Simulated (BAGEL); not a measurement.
# singlet [AlNH4]2+: a chain of runs

Wanted: a single-point energy (singlet [AlNH4]2+, HF/STO-6G), then a structure relaxation (doublet [AlNH4]+, CASSCF(3,3)/STO-6G) of AlH4N. 

The calculation is run with BAGEL 1.2.2.

7 further runs of the same task are left out: 7 that didn't finish.

## (1) Starting point

[AlNH4]2+ has 6 atoms, charge +2, and is taken as a singlet. As SMILES of the parent species, `[NH2][AlH2]`. Geometry: a rough force-field guess. That shape belongs to the parent species and isn't relaxed for this state.

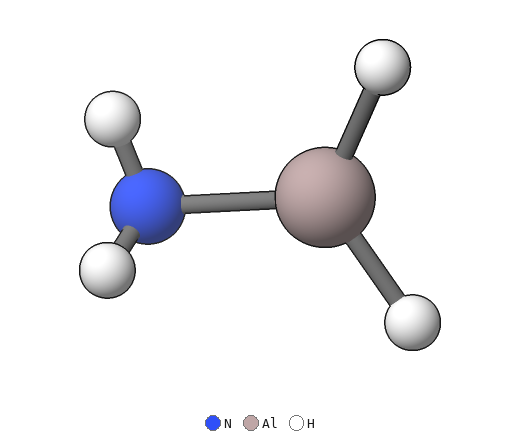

The structure, seen from a chosen angle (nitrogen blue, aluminium light grey, hydrogen white).

## (2) A single-point energy at HF/STO-6G (density fitting with svp-jkfit) (run 1)

Contents of calc.json:

```json
{ "bagel" : [

{
  "title" : "molecule",
  "basis" : "sto-6g.json",
  "df_basis" : "svp-jkfit",
  "angstrom" : true,
  "geometry" : [
    { "atom" : "N", "xyz" : [      -0.205300,      -1.155300,      -0.085200 ] },
    { "atom" : "Al", "xyz" : [      -0.083300,       0.789400,      -0.125700 ] },
    { "atom" : "H", "xyz" : [       0.622500,      -1.500400,      -0.444400 ] },
    { "atom" : "H", "xyz" : [      -0.283800,      -1.379200,       0.900300 ] },
    { "atom" : "H", "xyz" : [       0.172400,       1.543300,      -1.525500 ] },
    { "atom" : "H", "xyz" : [      -0.180400,       1.638300,       1.234300 ] }
  ]
},

{ "title" : "hf", "charge" : 2 },

{ "title" : "print", "file" : "orbitals.molden", "orbitals" : true }

]}
```

The basis set STO-6G is read from a file made from the Basis Set Exchange's data (not shown).

Command:

```bash
$ BAGEL_NUM_THREADS=1 BAGEL calc.json > calc.out
```

Log:

```text
* using 1 threads per process

  ===============================================================
  ===============================================================

  *** Geometry ***

  { "atom" : "N", "xyz" : [     -0.387961,     -2.183201,     -0.161005 ] },
  { "atom" : "Al", "xyz" : [     -0.157414,      1.491750,     -0.237539 ] },
  { "atom" : "H", "xyz" : [      1.176355,     -2.835345,     -0.839794 ] },
  { "atom" : "H", "xyz" : [     -0.536304,     -2.606310,      1.701320 ] },
  { "atom" : "H", "xyz" : [      0.325789,      2.916414,     -2.882777 ] },
  { "atom" : "H", "xyz" : [     -0.340907,      3.095938,      2.332489 ] },

  Number of auxiliary basis functions:      277

  Since a DF basis is specified, we compute 2- and 3-index integrals:
    o Being stored without compression. Storage requirement is 0.001 GB

  Number of basis functions:       18
  Number of electrons      :       24

    * METHOD: MOLECULE                             0.05

  *** RHF ***

  === Nuclear Repulsion ===
    49.9915338626

      * DIIS with orbital gradients will be used.

  === RHF iteration (sto-6g.json) ===
      0       -296.52284361          0.03335693           0.00
      1       -296.46832753          0.04449880           0.00
      2       -296.63264427          0.00778450           0.00
      3       -296.63874005          0.00172636           0.00
      4       -296.63943725          0.00096601           0.00
      5       -296.63981226          0.00055241           0.00
      6       -296.63998911          0.00023253           0.00
      7       -296.64001890          0.00006373           0.00
      8       -296.64002023          0.00002245           0.00
      9       -296.64002043          0.00001399           0.00
     10       -296.64002048          0.00000359           0.00
     11       -296.64002049          0.00000222           0.00
     12       -296.64002049          0.00000085           0.00
     13       -296.64002049          0.00000057           0.00
     14       -296.64002049          0.00000032           0.00
     15       -296.64002049          0.00000017           0.00
     16       -296.64002049          0.00000011           0.00
     17       -296.64002049          0.00000003           0.00
     18       -296.64002049          0.00000002           0.00
     19       -296.64002049          0.00000001           0.00
    * SCF iteration converged.

    * Permanent dipole moment:
           (   -0.298036,     0.509885,    -0.739257) a.u.

    * METHOD: HF                                   0.08

    * METHOD: PRINT                                0.00

  ===============================================================
```

It took 0.28 s on 1 thread of Arm Neoverse V2, shared host.

## (3) Doublet [AlNH4]+: a geometry optimisation at CASSCF(3,3)/STO-6G (density fitting with svp-jkfit) (run 2)

Contents of job.json:

```json
{ "bagel" : [

{
  "title" : "molecule",
  "basis" : "sto-6g.json",
  "df_basis" : "svp-jkfit",
  "angstrom" : true,
  "geometry" : [
    { "atom" : "N", "xyz" : [   -0.205300,   -1.155300,   -0.085200 ] },
    { "atom" : "Al", "xyz" : [   -0.083300,    0.789400,   -0.125700 ] },
    { "atom" : "H", "xyz" : [    0.622500,   -1.500400,   -0.444400 ] },
    { "atom" : "H", "xyz" : [   -0.283800,   -1.379200,    0.900300 ] },
    { "atom" : "H", "xyz" : [    0.172400,    1.543300,   -1.525500 ] },
    { "atom" : "H", "xyz" : [   -0.180400,    1.638300,    1.234300 ] }
  ]
},
{
  "title" : "hf",
  "charge" : 2
},
{
  "title" : "optimize",
  "internal" : false,
  "maxiter" : 40,
  "method" : [
    {
      "title" : "casscf",
      "nstate" : 1,
      "nact" : 3,
      "nclosed" : 10,
      "charge" : 1,
      "nspin" : 1,
      "active" : [9, 12, 14],
      "maxiter" : 200,
      "natocc" : true
    }
  ]
}

]}
```

The basis set STO-6G is read from a file made from the Basis Set Exchange's data (not shown).

Command:

```bash
$ BAGEL_NUM_THREADS=1 BAGEL job.json > job.out
```

Log:

```text
* using 1 threads per process

  ===============================================================
  ===============================================================

  *** Geometry ***

  { "atom" : "N", "xyz" : [     -0.387961,     -2.183201,     -0.161005 ] },
  { "atom" : "Al", "xyz" : [     -0.157414,      1.491750,     -0.237539 ] },
  { "atom" : "H", "xyz" : [      1.176355,     -2.835345,     -0.839794 ] },
  { "atom" : "H", "xyz" : [     -0.536304,     -2.606310,      1.701320 ] },
  { "atom" : "H", "xyz" : [      0.325789,      2.916414,     -2.882777 ] },
  { "atom" : "H", "xyz" : [     -0.340907,      3.095938,      2.332489 ] },

  Number of auxiliary basis functions:      277

  Since a DF basis is specified, we compute 2- and 3-index integrals:
    o Being stored without compression. Storage requirement is 0.001 GB

[... 18 lines left out ...]
    * SCF iteration converged.
[... 1 line left out ...]
    * Permanent dipole moment:
[... 29 lines left out ...]
    * Second-order optimization converged. *
[... 11 lines left out ...]
     * ci vector, state   0, <S^2> = 0.7500
[... 31 lines left out ...]
  === Convergence status ===
[... 1 line left out ...]
                         Maximum     Tolerance   Converged?
  * Gradient            0.106388      0.000300           No
  * Displacement        0.101994      0.001200           No
  * Energy change    -297.374225      0.000001           No

  *** Geometry optimization started ***
     iter         energy               grad rms       time

      1       -297.37422497          0.04996507        0.71
      2       -297.40239191          0.02849232        0.66
      3       -297.35211337          0.05312483        0.69
[... 35 lines of this table left out ...]
     39       -297.42666326          0.00052294        0.62

  *** Geometry ***

  { "atom" : "N", "xyz" : [     -0.375993,     -2.051169,     -0.161096 ] },
  { "atom" : "Al", "xyz" : [     -0.048493,      1.589770,     -0.165458 ] },
  { "atom" : "H", "xyz" : [     -1.534215,     -3.132254,     -1.341561 ] },
  { "atom" : "H", "xyz" : [      0.605053,     -3.280277,      1.033134 ] },
  { "atom" : "H", "xyz" : [     -2.415255,      2.631319,     -1.131231 ] },
  { "atom" : "H", "xyz" : [      2.469599,      2.153429,      0.814487 ] },

    * METHOD: OPTIMIZE                            25.19

  ===============================================================
```

It took 26 s on 1 thread of Arm Neoverse V2, shared host.

The run stopped without converging.

## (4) Results

```
                       quantity                      value
 run 1, HF/STO-6G: total energy              -296.64002 Eh
  run 1, HF/STO-6G: HOMO energy                  -22.47 eV
  run 1, HF/STO-6G: LUMO energy                  -16.94 eV
run 1, HF/STO-6G: HOMO–LUMO gap                    5.53 eV
               doublet [AlNH4]+  no result (not converged)
```

**Reading.** 1 of the 2 runs did not end normally.
